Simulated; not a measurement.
**ScHOF2 (SMILES [OH][Sc]([F])[F]) at revPBE/def2-SVP**

What is the energy change on altering one bond length of ScHOF2 at revPBE/def2-SVP? 

The calculation is run with an electronic-structure code.

## 1. Starting point

The species is ScHOF2 (5 atoms), meant as a singlet with charge 0. SMILES: `[OH][Sc]([F])[F]`. Geometry: relaxed at PBE0-D4/def2-TZVP. This is one conformer, not always the lowest.

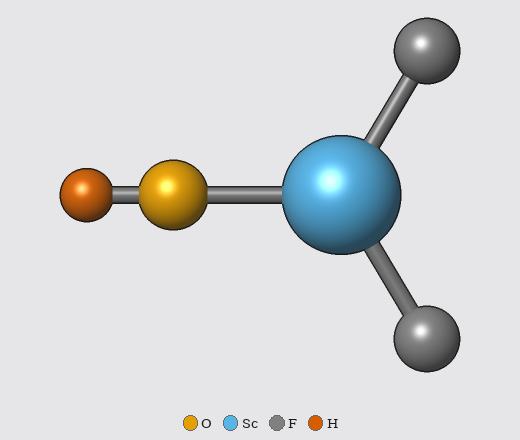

The structure, seen from a chosen angle (oxygen amber, scandium blue, fluorine grey, hydrogen orange).

## 2. A single-point energy at revPBE/def2-SVP

Contents of molecule.yaml:

```yaml
crystal:
  periodic: [false, false, false]
  atoms:
    - {symbol: O, position_ang: [-0.378000, 1.190600, -0.292600]}
    - {symbol: Sc, position_ang: [0.175400, -0.529500, 0.112900]}
    - {symbol: F, position_ang: [1.563500, -0.818700, 1.296800]}
    - {symbol: F, position_ang: [-0.649300, -1.991500, -0.658200]}
    - {symbol: H, position_ang: [-0.661800, 2.075600, -0.500500]}
basis:
  gaussian: {orbitals: def2-SVP}
hamiltonian: {xc: {name: revPBE}}
accuracy: high
output: {orbitals: {seedname: orbitals}}
```

On the command line:

```sh
$ dft run molecule.yaml --threads 1 --pin off --max-ram 2610MiB --events-out events.jsonl --progress --plain --runs-dir runs
```

Standard output:

```text
Warning: RAYON_NUM_THREADS=1 ignored (pool sized by the plan → 1); use --threads N
Functional definition: revPBE
  name "revPBE"
  parameter kappa = 1.245
  parameter beta = 0.06672455060314922
  exchange = pbe_x(kappa = kappa, mu = beta*pi^2/3)
  correlation = pbe_c(beta = beta)
1628 factors; integrals over basis functions are off by at most 9.3e-9 eV
mean field evaluation 1: about -28178.4047 eV, gradient 8.1e1 eV
mean field evaluation 2: about -27868.4786 eV, gradient 3.9e2 eV
mean field evaluation 4: about -28188.7429 eV, gradient 2.0e1 eV
mean field evaluation 8: about -28189.5540 eV, gradient 3.8e-1 eV
mean field evaluation 16: about -28189.5504 eV, gradient 1.6e-5 eV
mean field -28189.55035891 eV, -1035.9468681265 hartree, gradient 4.7e-8 eV, S^2 0.000000; 0 other end points of the search recorded, 0 dependent functions left out
reference -28189.55036647 eV, -1035.9468684042 hartree; 24, 24 occupied and 54, 54 virtual orbitals, 1628 factors
Total energy: -28189.55036647 eV, -1035.9468684042 hartree
```

Run time: 6 s. Hardware: 1 thread of Arm Neoverse V1, shared host; peak memory 0.2 GiB.

## 3. The distorted shape

Contents of in.yaml:

```yaml
basis:
  gaussian: {orbitals: def2-SVP}
crystal:
  periodic: [false, false, false]
  atoms:
    - {symbol: O, position_ang: [-0.654698, 2.050644, -0.495349]}
    - {symbol: Sc, position_ang: [0.175400, -0.529500, 0.112900]}
    - {symbol: F, position_ang: [1.563500, -0.818700, 1.296800]}
    - {symbol: F, position_ang: [-0.649300, -1.991500, -0.658200]}
    - {symbol: H, position_ang: [-0.938498, 2.935644, -0.703249]}
hamiltonian: {xc: {name: revPBE}}
accuracy: high
output: {orbitals: {seedname: orbitals}}
```

On the command line:

```sh
$ dft run in.yaml --threads 1 --pin off --max-ram 2610MiB --events-out events.jsonl --progress --plain --runs-dir runs
```

Standard output:

```text
Warning: RAYON_NUM_THREADS=1 ignored (pool sized by the plan → 1); use --threads N
[... 6 set-up lines as earlier in the session ...]
1591 factors; integrals over basis functions are off by at most 8.0e-9 eV
mean field evaluation 1: about -28172.1340 eV, gradient 8.5e1 eV
mean field evaluation 2: about -27557.3339 eV, gradient 4.4e2 eV
mean field evaluation 4: about -28178.3371 eV, gradient 6.3e1 eV
mean field evaluation 8: about -28040.6129 eV, gradient 1.7e2 eV
mean field evaluation 16: about -28186.4495 eV, gradient 2.3e-3 eV
mean field evaluation 32: about -28176.3495 eV, gradient 6.3e1 eV
mean field evaluation 64: about -28186.3137 eV, gradient 1.7e0 eV
mean field -28186.44954400 eV, -1035.8329152803 hartree, gradient 2.7e-8 eV, S^2 0.000000; 4 other end points of the search recorded, 0 dependent functions left out
reference -28186.44955216 eV, -1035.8329155800 hartree; 24, 24 occupied and 54, 54 virtual orbitals, 1591 factors
Total energy: -28186.44955216 eV, -1035.8329155800 hartree
```

Wall time 9.3 s (1 thread of Arm Neoverse V1, shared host); peak memory 0.2 GiB.

## 4. Results

At revPBE/def2-SVP:

| quantity | value |
| --- | --- |
| first shape: total energy | -1035.94687 Eh |
| first shape: HOMO energy | -6.93 eV |
| first shape: LUMO energy | -2.56 eV |
| first shape: HOMO–LUMO gap | 4.37 eV |
| distorted shape: total energy | -1035.83292 Eh |
| distorted shape: HOMO energy | -4.05 eV |
| distorted shape: LUMO energy | -3.72 eV |
| distorted shape: HOMO–LUMO gap | 0.34 eV |
| energy change with the O1–Sc2 bond stretched from 1.852 to 2.778 Å | 3.101 eV |

What this shows: With the O1–Sc2 bond stretched from 1.852 to 2.778 Å the energy rises by 3.10 eV (72 kcal/mol). The first shape isn't relaxed at this level, so the change isn't measured from a minimum. A restricted reference can't describe the breaking bond well at this length.
